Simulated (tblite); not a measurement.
**Geometry relaxation of C3H6O3Si (part 1 of 3)**

System: C3H6O3Si, SMILES C=CO[SiH2]C(=O)O.
Method: GFN2-xTB geometry optimisation, gas phase (tblite 0.8.0).

It belongs to a series of runs on one base structure; here: H on Si replaced by COOH.

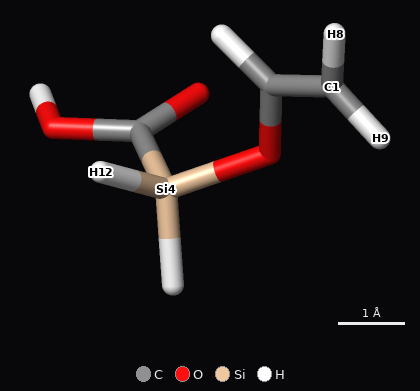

*The starting structure (stick view, seen at a tilt; atoms are numbered from 1 in the order of the input).*

Bond lengths as drawn: C–C 1.32 Å, C–H 1.08 to 1.09 Å, C–O 1.27 to 1.38 Å, C–Si 1.82 Å, H–O 1.03 Å, H–Si 1.46 to 1.49 Å and O–Si 1.75 Å.

### The input
```
{"job": {"kind": "relax", "xc": "GFN2-xTB", "basis": "xTB"}, "charge": 0, "multiplicity": 1}
C      2.908700    -0.037700    -0.173800
C      1.621600     0.271400    -0.222900
O      0.736900    -0.722500    -0.595500
Si    -0.807800    -0.740200     0.236700
C     -1.978700     0.224800    -0.768600
O     -1.725800     0.476700    -1.987300
O     -3.152000     0.687100    -0.199900
H      3.633700     0.718600     0.129000
H      3.278700    -1.019500    -0.426300
H      1.205300     1.232600     0.036900
H     -1.246100    -2.159000     0.316100
H     -0.692600    -0.160800     1.573400
H     -3.786500     1.228800    -0.796900
```

The first line tells a small driver script what to run in tblite; the rest is the geometry in Å.

Machine: 1 CPU thread, shared host.

Run as:
```bash
OMP_NUM_THREADS=1 python <driver script> task.json out
```

### Log
```
step      E/eV     max force
  0    -636.54341    5.962
  1    -636.88203    5.781
  2    -637.08610    1.219
  3    -637.12047    0.629
  4    -637.16327    0.570
  5    -637.18442    0.538
  6    -637.20690    0.365
  7    -637.21917    0.347
  8    -637.22795    0.258
  9    -637.23447    0.210
 10    -637.24025    0.238
 11    -637.24794    0.290
 12    -637.25678    0.302
 13    -637.26864    0.348
 14    -637.28426    0.405
 15    -637.30068    0.343
 16    -637.31053    0.224
 17    -637.31624    0.190
 18    -637.31999    0.126
 19    -637.32266    0.149
 20    -637.32553    0.170
 21    -637.32809    0.129
 22    -637.32990    0.088
 23    -637.33118    0.090
 24    -637.33249    0.102
 25    -637.33421    0.112
 26    -637.33594    0.089
 27    -637.33715    0.085
 28    -637.33781    0.065
 29    -637.33830    0.064
 30    -637.33891    0.064
 31    -637.33960    0.060
 32    -637.34027    0.076
 33    -637.34105    0.077
 34    -637.34209    0.081
 35    -637.34339    0.107
 36    -637.34461    0.098
 37    -637.34547    0.071
 38    -637.34616    0.066
 39    -637.34699    0.078
 40    -637.34814    0.090
 41    -637.34927    0.076
 42    -637.35004    0.055
 43    -637.35053    0.056
 44    -637.35097    0.058
 45    -637.35161    0.062
 46    -637.35256    0.074
 47    -637.35372    0.076
 48    -637.35483    0.092
 49    -637.35594    0.097
 50    -637.35723    0.106
 51    -637.35734    0.374
 52    -637.36018    0.127
 53    -637.36213    0.097
 54    -637.36499    0.177
 55    -637.36595    0.104
 56    -637.36793    0.155
 57    -637.37076    0.153
 58    -637.37042    0.616
 59    -637.37515    0.113
 60    -637.37629    0.089
 61    -637.37734    0.212
 62    -637.37799    0.107
 63    -637.37941    0.112
 64    -637.38025    0.144
 65    -637.38098    0.126
 66    -637.38167    0.107
 67    -637.38285    0.121
 68    -637.38402    0.124
 69    -637.38481    0.133
 70    -637.38522    0.108
 71    -637.38562    0.100
 72    -637.38614    0.068
 73    -637.38656    0.095
 74    -637.38708    0.070
 75    -637.38733    0.068
 76    -637.38754    0.025
 77    -637.38762    0.028
 78    -637.38775    0.038
 79    -637.38789    0.039
 80    -637.38822    0.045
 81    -637.38874    0.052
 82    -637.38939    0.072
 83    -637.38993    0.052
 84    -637.39035    0.049
 85    -637.39076    0.062
 86    -637.39119    0.097
 87    -637.39214    0.091
 88    -637.39394    0.094
 89    -637.39566    0.120
 90    -637.39640    0.152
 91    -637.39754    0.078
 92    -637.39850    0.120
 93    -637.39896    0.053
 94    -637.39923    0.042
 95    -637.39953    0.055
 96    -637.39984    0.066
 97    -637.40015    0.047
 98    -637.40044    0.035
 99    -637.40064    0.043
100    -637.40073    0.020
101    -637.40077    0.021
102    -637.40079    0.013
103    -637.40081    0.015
104    -637.40084    0.025
105    -637.40087    0.035
106    -637.40092    0.041
107    -637.40096    0.043
108    -637.40101    0.023
109    -637.40105    0.015
110    -637.40108    0.017
111    -637.40111    0.020
112    -637.40115    0.024
113    -637.40120    0.015
114    -637.40125    0.016
115    -637.40129    0.029
116    -637.40132    0.030
117    -637.40134    0.022
118    -637.40136    0.014
119    -637.40137    0.013
120    -637.40138    0.011
121    -637.40139    0.007
```

### Trajectory as extended XYZ (Å, eV, eV/Å), 37 of the 122 frames kept, from step=0 to step=121
```
13
Properties=species:S:1:pos:R:3:forces:R:3 step=0 energy=-636.54341
C     2.9087   -0.0377   -0.1738    0.2480   0.7640   0.2250
C     1.6216    0.2714   -0.2229    0.3170  -1.2110  -0.3220
O     0.7369   -0.7225   -0.5955   -2.2090   0.7030   1.7100
Si   -0.8078   -0.7402    0.2367    2.7960  -1.7890   0.2020
C    -1.9787    0.2248   -0.7686   -2.1090   2.8230  -4.8090
O    -1.7258    0.4767   -1.9873   -1.0300  -0.6970   3.8770
O    -3.1520    0.6871   -0.1999    0.4580   0.0970  -1.1110
H     3.6337    0.7186    0.1290   -0.2460  -0.3670  -0.2180
H     3.2787   -1.0195   -0.4263   -0.1480   0.1740   0.0330
H     1.2053    1.2326    0.0369    0.0780   0.0230  -0.0690
H    -1.2461   -2.1590    0.3161    0.2960   0.5040  -0.1810
H    -0.6926   -0.1608    1.5734    0.0380   0.0620  -0.0290
H    -3.7865    1.2288   -0.7969    1.5120  -1.0850   0.6900
13
Properties=species:S:1:pos:R:3:forces:R:3 step=3 energy=-637.12047
C     2.9120   -0.0298   -0.1726   -0.1510   0.0540  -0.0430
C     1.6215    0.2480   -0.2276    0.0120  -0.1110   0.0770
O     0.6813   -0.7012   -0.5430   -0.2110   0.2050   0.5560
Si   -0.7569   -0.7723    0.2363   -0.3440   0.1090   0.0610
C    -2.0172    0.2625   -0.8085    0.2700   0.0070  -0.3890
O    -1.7455    0.4812   -1.9688   -0.4840   0.2100   0.2170
O    -3.1441    0.6890   -0.2194    0.2020  -0.1690   0.1940
H     3.6308    0.7139    0.1233   -0.0580  -0.0200  -0.1320
H     3.2746   -1.0107   -0.4238    0.0200   0.0000   0.0290
H     1.2131    1.2241    0.0315    0.1900  -0.1500  -0.1120
H    -1.2340   -2.1471    0.3090    0.2480   0.0250  -0.1600
H    -0.6905   -0.1607    1.5705    0.0250  -0.0440  -0.0920
H    -3.7493    1.2035   -0.7857    0.2790  -0.1160  -0.2040
13
Properties=species:S:1:pos:R:3:forces:R:3 step=7 energy=-637.21917
C     2.9080   -0.0366   -0.1830   -0.1930  -0.0570  -0.0180
C     1.6159    0.2345   -0.2067    0.1760   0.0340   0.1060
O     0.6489   -0.6850   -0.4507    0.1500  -0.2150  -0.0160
Si   -0.8114   -0.7566    0.2532    0.1650  -0.0400  -0.0520
C    -2.0084    0.2671   -0.8308   -0.0340   0.0230  -0.1430
O    -1.8194    0.5334   -1.9922   -0.0170   0.0470  -0.0220
O    -3.1148    0.6665   -0.1972   -0.1160   0.0350   0.0510
H     3.6193    0.7153    0.0923    0.0550   0.1020  -0.1440
H     3.2787   -1.0137   -0.4165    0.0510  -0.1670   0.0180
H     1.2443    1.2218    0.0163    0.0070   0.2130   0.0470
H    -1.1881   -2.1536    0.2748    0.0320  -0.1190  -0.0980
H    -0.6948   -0.1611    1.5703   -0.2040   0.1190   0.2540
H    -3.6825    1.1686   -0.8087   -0.0720   0.0240   0.0180
13
Properties=species:S:1:pos:R:3:forces:R:3 step=10 energy=-637.24025
C     2.9078   -0.0444   -0.1853    0.0730   0.0210   0.0100
C     1.6191    0.2379   -0.1912    0.0180  -0.0190  -0.0290
O     0.6641   -0.7032   -0.4317    0.0530   0.0990   0.1680
Si   -0.8078   -0.7564    0.2567    0.0350  -0.0150   0.0390
C    -2.0136    0.2703   -0.8424    0.0970  -0.0310   0.0400
O    -1.8368    0.5509   -2.0029   -0.0130  -0.0170   0.0950
O    -3.1169    0.6642   -0.1926    0.0110  -0.0120  -0.0920
H     3.6189    0.7217    0.0649    0.0460  -0.0320  -0.1440
H     3.2824   -1.0294   -0.4111   -0.0750   0.0750   0.0710
H     1.2530    1.2413    0.0180    0.0500  -0.1710  -0.0150
H    -1.1735   -2.1667    0.2550    0.0600   0.0870  -0.0690
H    -0.7226   -0.1500    1.5935   -0.1980  -0.0470  -0.1230
H    -3.6785    1.1643   -0.8098   -0.1560   0.0630   0.0500
13
Properties=species:S:1:pos:R:3:forces:R:3 step=13 energy=-637.26864
C     2.9190   -0.0511   -0.1892    0.2070   0.1150  -0.0340
C     1.6351    0.2373   -0.1692    0.0630  -0.0380  -0.0430
O     0.6922   -0.7153   -0.3551   -0.0970  -0.0020   0.0940
Si   -0.8008   -0.7567    0.2682   -0.3250   0.1220  -0.0290
C    -2.0080    0.2726   -0.8532   -0.2210   0.1060   0.1950
O    -1.8675    0.5792   -2.0093    0.3010  -0.1160  -0.1190
O    -3.1189    0.6563   -0.1979   -0.0100  -0.0330   0.0540
H     3.6322    0.7288   -0.0142    0.1760  -0.0040  -0.0610
H     3.2751   -1.0446   -0.3867    0.0120  -0.0240   0.0390
H     1.2790    1.2421    0.0172   -0.0520   0.0010  -0.0010
H    -1.1323   -2.1718    0.2040    0.0190   0.0610  -0.0210
H    -0.8132   -0.1412    1.6075   -0.1240  -0.1040  -0.1940
H    -3.6964    1.1649   -0.8010    0.0530  -0.0850   0.1170
13
Properties=species:S:1:pos:R:3:forces:R:3 step=17 energy=-637.31624
C     2.9631   -0.0464   -0.2076   -0.1360  -0.0650  -0.0820
C     1.6750    0.2320   -0.1383   -0.0240   0.0970   0.0970
O     0.7199   -0.7252   -0.1977   -0.0080   0.0540   0.0320
Si   -0.8326   -0.7397    0.2682    0.0310  -0.0120  -0.0640
C    -2.0204    0.2924   -0.8565    0.0490  -0.0490  -0.0420
O    -1.8581    0.5952   -2.0125    0.0420   0.0040   0.0600
O    -3.1334    0.6409   -0.1932    0.0130   0.0200   0.0340
H     3.6968    0.7357   -0.1626    0.0350  -0.0960   0.0010
H     3.2712   -1.0675   -0.3350    0.1890   0.0120  -0.0170
H     1.3123    1.2382    0.0119   -0.0150   0.1360  -0.0610
H    -1.0656   -2.1626    0.1144   -0.1220  -0.0370   0.0030
H    -1.0007   -0.1489    1.5931   -0.0490  -0.0340   0.0620
H    -3.7318    1.1563   -0.7631   -0.0040  -0.0310  -0.0250
13
Properties=species:S:1:pos:R:3:forces:R:3 step=20 energy=-637.32553
C     2.9590   -0.0497   -0.2193    0.0680   0.0230   0.0230
C     1.6745    0.2418   -0.1258    0.0130   0.0050  -0.0450
O     0.7188   -0.7170   -0.1793    0.0040   0.0940   0.0310
Si   -0.8381   -0.7399    0.2633    0.0250  -0.0800   0.1480
C    -2.0201    0.2902   -0.8563    0.0520  -0.0110   0.0320
O    -1.8467    0.5957   -2.0092   -0.0460   0.0390   0.0030
O    -3.1318    0.6413   -0.1892    0.0500  -0.0090  -0.0780
H     3.7071    0.7217   -0.1754   -0.0550  -0.0470  -0.0160
H     3.2941   -1.0671   -0.3330   -0.0330   0.0610  -0.0200
H     1.3129    1.2559    0.0034    0.0630  -0.0220  -0.0350
H    -1.0771   -2.1645    0.1077   -0.0870   0.0160  -0.0030
H    -1.0236   -0.1572    1.5954   -0.0340  -0.0690  -0.0180
H    -3.7334    1.1493   -0.7612   -0.0200   0.0000  -0.0220
13
Properties=species:S:1:pos:R:3:forces:R:3 step=24 energy=-637.33249
C     2.9704   -0.0512   -0.2295   -0.0150  -0.0080   0.0130
C     1.6895    0.2496   -0.1131    0.0050   0.0150  -0.0180
O     0.7248   -0.6983   -0.1076   -0.0110  -0.0270  -0.0060
Si   -0.8451   -0.7467    0.2802   -0.0060   0.0490  -0.0640
C    -2.0121    0.2930   -0.8580    0.0030   0.0180  -0.0040
O    -1.8479    0.6121   -2.0087    0.0600  -0.0200   0.0190
O    -3.1277    0.6340   -0.1922   -0.0230  -0.0160   0.0240
H     3.7232    0.7116   -0.2328    0.0040   0.0810  -0.0070
H     3.3049   -1.0679   -0.3214   -0.0430  -0.0590  -0.0150
H     1.3390    1.2689   -0.0128    0.0390   0.0450  -0.0200
H    -1.0819   -2.1646    0.0742   -0.0480  -0.0040   0.0190
H    -1.1012   -0.1780    1.6003   -0.0080  -0.0550   0.0860
H    -3.7402    1.1381   -0.7577    0.0430  -0.0190  -0.0280
13
Properties=species:S:1:pos:R:3:forces:R:3 step=27 energy=-637.33715
C     2.9738   -0.0507   -0.2281   -0.0530  -0.0100  -0.0660
C     1.6937    0.2584   -0.1219   -0.0180   0.0030   0.0620
O     0.7217   -0.6826   -0.0999   -0.0070  -0.0550  -0.0340
Si   -0.8472   -0.7483    0.2863   -0.0140   0.0260  -0.0110
C    -2.0042    0.2956   -0.8522    0.0300  -0.0230   0.0010
O    -1.8283    0.6104   -2.0028    0.0070   0.0140   0.0530
O    -3.1265    0.6293   -0.1945    0.0090   0.0020  -0.0340
H     3.7220    0.7176   -0.2379    0.0260   0.0170  -0.0150
H     3.2999   -1.0702   -0.3290   -0.0130  -0.0100   0.0320
H     1.3576    1.2833   -0.0278   -0.0090   0.0250  -0.0140
H    -1.1184   -2.1630    0.0789    0.0360   0.0420   0.0030
H    -1.1152   -0.2093    1.6177    0.0110  -0.0370   0.0550
H    -3.7332    1.1299   -0.7677   -0.0060   0.0050  -0.0330
13
Properties=species:S:1:pos:R:3:forces:R:3 step=30 energy=-637.33891
C     2.9694   -0.0499   -0.2335    0.0110   0.0160  -0.0050
C     1.6901    0.2598   -0.1197   -0.0100  -0.0120  -0.0260
O     0.7194   -0.6851   -0.1105    0.0090   0.0320   0.0090
Si   -0.8469   -0.7459    0.2879    0.0130  -0.0030   0.0630
C    -2.0008    0.2942   -0.8494   -0.0190   0.0270   0.0250
O    -1.8215    0.6108   -1.9980    0.0400   0.0210  -0.0320
O    -3.1261    0.6291   -0.1983   -0.0230  -0.0010  -0.0020
H     3.7196    0.7196   -0.2342   -0.0200  -0.0410  -0.0250
H     3.2955   -1.0709   -0.3292   -0.0220   0.0290   0.0170
H     1.3581    1.2880   -0.0314   -0.0330  -0.0400   0.0060
H    -1.1240   -2.1582    0.0846    0.0320   0.0010  -0.0100
H    -1.1073   -0.2201    1.6282    0.0160  -0.0270   0.0070
H    -3.7300    1.1292   -0.7755    0.0050  -0.0020  -0.0260
13
Properties=species:S:1:pos:R:3:forces:R:3 step=34 energy=-637.34209
C     2.9684   -0.0468   -0.2498   -0.0190  -0.0410   0.0600
C     1.6921    0.2646   -0.1174   -0.0180   0.0410  -0.0420
O     0.7200   -0.6756   -0.0778   -0.0130  -0.0060   0.0400
Si   -0.8484   -0.7405    0.3096   -0.0230  -0.0150  -0.0560
C    -1.9919    0.3044   -0.8409    0.0370   0.0080   0.0100
O    -1.7932    0.6251   -1.9865    0.0150   0.0070   0.0790
O    -3.1329    0.6232   -0.2097    0.0050   0.0110  -0.0250
H     3.7244    0.7138   -0.2777   -0.0050   0.0110  -0.0250
H     3.2824   -1.0716   -0.3144    0.0370  -0.0530  -0.0290
H     1.3633    1.2926   -0.0455   -0.0630   0.0490   0.0010
H    -1.1198   -2.1471    0.0691    0.0260  -0.0380  -0.0070
H    -1.1401   -0.2627    1.6588    0.0330   0.0260   0.0210
H    -3.7287    1.1212   -0.7967   -0.0130   0.0000  -0.0270
13
Properties=species:S:1:pos:R:3:forces:R:3 step=37 energy=-637.34547
C     2.9600   -0.0493   -0.2552   -0.0030   0.0120   0.0060
C     1.6856    0.2740   -0.1260   -0.0100  -0.0110   0.0590
O     0.7161   -0.6659   -0.0543   -0.0170  -0.0350   0.0090
Si   -0.8520   -0.7385    0.3265   -0.0160  -0.0550   0.0060
C    -1.9808    0.3168   -0.8269    0.0050  -0.0290   0.0230
O    -1.7593    0.6417   -1.9670    0.0340   0.0300   0.0550
O    -3.1404    0.6214   -0.2242    0.0050   0.0190  -0.0170
H     3.7207    0.7049   -0.3122   -0.0050   0.0330  -0.0090
H     3.2745   -1.0763   -0.3072   -0.0290  -0.0090  -0.0170
H     1.3479    1.3005   -0.0567    0.0270   0.0250  -0.0480
H    -1.1090   -2.1445    0.0600    0.0020  -0.0180  -0.0030
H    -1.1433   -0.2981    1.6918    0.0240   0.0360  -0.0500
H    -3.7244    1.1137   -0.8278   -0.0160   0.0030  -0.0140
13
Properties=species:S:1:pos:R:3:forces:R:3 step=40 energy=-637.34814
C     2.9517   -0.0491   -0.2551   -0.0010   0.0300  -0.0390
C     1.6775    0.2781   -0.1245    0.0110  -0.0280   0.0100
O     0.7109   -0.6664   -0.0470    0.0350   0.0270   0.0080
Si   -0.8552   -0.7468    0.3367    0.0210  -0.0020   0.0230
C    -1.9737    0.3197   -0.8126   -0.0500   0.0200  -0.0110
O    -1.7284    0.6564   -1.9442    0.0670   0.0250  -0.0130
O    -3.1458    0.6245   -0.2361   -0.0400  -0.0230   0.0380
H     3.7132    0.7056   -0.3281   -0.0400  -0.0220   0.0120
H     3.2627   -1.0796   -0.3082   -0.0450   0.0760   0.0150
H     1.3389    1.3081   -0.0712    0.0410  -0.0750  -0.0230
H    -1.1034   -2.1492    0.0584   -0.0260  -0.0680  -0.0080
H    -1.1297   -0.3115    1.7050   -0.0120   0.0370  -0.0140
H    -3.7232    1.1110   -0.8522    0.0400   0.0020   0.0030
13
Properties=species:S:1:pos:R:3:forces:R:3 step=44 energy=-637.35097
C     2.9450   -0.0456   -0.2669   -0.0090  -0.0140  -0.0220
C     1.6741    0.2821   -0.1203   -0.0150   0.0020  -0.0360
O     0.7100   -0.6587   -0.0082   -0.0070  -0.0310   0.0080
Si   -0.8599   -0.7571    0.3540   -0.0010  -0.0090  -0.0110
C    -1.9660    0.3272   -0.7965    0.0350  -0.0230   0.0070
O    -1.6818    0.6836   -1.9138   -0.0100   0.0320   0.0310
O    -3.1558    0.6188   -0.2494    0.0120  -0.0490  -0.0280
H     3.7065    0.7026   -0.3686    0.0010   0.0290   0.0040
H     3.2458   -1.0765   -0.3002    0.0320  -0.0320   0.0140
H     1.3412    1.3115   -0.0965   -0.0350   0.0250   0.0110
H    -1.0999   -2.1594    0.0438   -0.0110   0.0300   0.0250
H    -1.1464   -0.3330    1.7236   -0.0170   0.0130  -0.0150
H    -3.7170    1.1050   -0.8800    0.0250   0.0260   0.0120
13
Properties=species:S:1:pos:R:3:forces:R:3 step=47 energy=-637.35372
C     2.9329   -0.0447   -0.2887    0.0310  -0.0010   0.0630
C     1.6644    0.2851   -0.1294   -0.0050  -0.0130   0.0320
O     0.7092   -0.6569    0.0304   -0.0200  -0.0490  -0.0420
Si   -0.8639   -0.7684    0.3680   -0.0090  -0.0040   0.0750
C    -1.9524    0.3303   -0.7796    0.0050  -0.0110  -0.0480
O    -1.6344    0.7243   -1.8756   -0.0020   0.0390   0.0340
O    -3.1643    0.5948   -0.2686    0.0360  -0.0160  -0.0460
H     3.6928    0.7030   -0.4024    0.0090   0.0350  -0.0430
H     3.2382   -1.0750   -0.2873    0.0200  -0.0280  -0.0230
H     1.3297    1.3140   -0.1181   -0.0470   0.0200  -0.0230
H    -1.0997   -2.1682    0.0387   -0.0090   0.0520   0.0440
H    -1.1616   -0.3449    1.7389   -0.0120  -0.0260  -0.0580
H    -3.6954    1.1070   -0.9054    0.0020   0.0020   0.0360
13
Properties=species:S:1:pos:R:3:forces:R:3 step=50 energy=-637.35723
C     2.9196   -0.0417   -0.3008    0.0030   0.0360   0.0770
C     1.6491    0.2840   -0.1411    0.0170  -0.0150   0.0480
O     0.7073   -0.6691    0.0407   -0.0250  -0.0040  -0.0360
Si   -0.8634   -0.7825    0.3874   -0.0090   0.0530  -0.0690
C    -1.9354    0.3279   -0.7632    0.0050   0.0180  -0.0260
O    -1.5731    0.7748   -1.8238    0.0520   0.0650  -0.0660
O    -3.1706    0.5633   -0.2999   -0.0090  -0.0070   0.0430
H     3.6708    0.7143   -0.4279    0.0090  -0.0310  -0.0500
H     3.2277   -1.0735   -0.2808    0.0200   0.0710  -0.0330
H     1.3029    1.3125   -0.1437   -0.0130  -0.0980  -0.0310
H    -1.1094   -2.1734    0.0546   -0.0160  -0.0650   0.0300
H    -1.1606   -0.3534    1.7476   -0.0340   0.0090   0.0980
H    -3.6693    1.1173   -0.9280    0.0000  -0.0320   0.0140
13
Properties=species:S:1:pos:R:3:forces:R:3 step=54 energy=-637.36499
C     2.9032   -0.0319   -0.3059   -0.0060   0.0050  -0.0530
C     1.6294    0.2756   -0.1444   -0.0280  -0.0080  -0.0270
O     0.7022   -0.6848    0.0717   -0.0100  -0.0610   0.0390
Si   -0.8703   -0.7958    0.4116   -0.0110  -0.0190  -0.0550
C    -1.9039    0.3337   -0.7526    0.1000   0.1260  -0.0750
O    -1.4796    0.8749   -1.7477   -0.0880  -0.0400   0.1340
O    -3.1702    0.5072   -0.3493    0.0450   0.0860  -0.0790
H     3.6417    0.7210   -0.4975    0.0110   0.0450   0.0130
H     3.2268   -1.0563   -0.2726    0.0350  -0.0210   0.0300
H     1.2563    1.2910   -0.1923    0.0130  -0.0050   0.0050
H    -1.1227   -2.1879    0.0801   -0.0090  -0.0240   0.0400
H    -1.1899   -0.3683    1.7726    0.0020  -0.0060   0.0090
H    -3.6274    1.1221   -0.9526   -0.0530  -0.0790   0.0190
```

Run time: the GFN2-xTB geometry optimisation behind this (13 atoms in its input) took 1.2 s (wall time) on one thread of Arm Neoverse N1, with a peak memory of 0.18 GiB. The machine was shared with other jobs, which can slow a run.
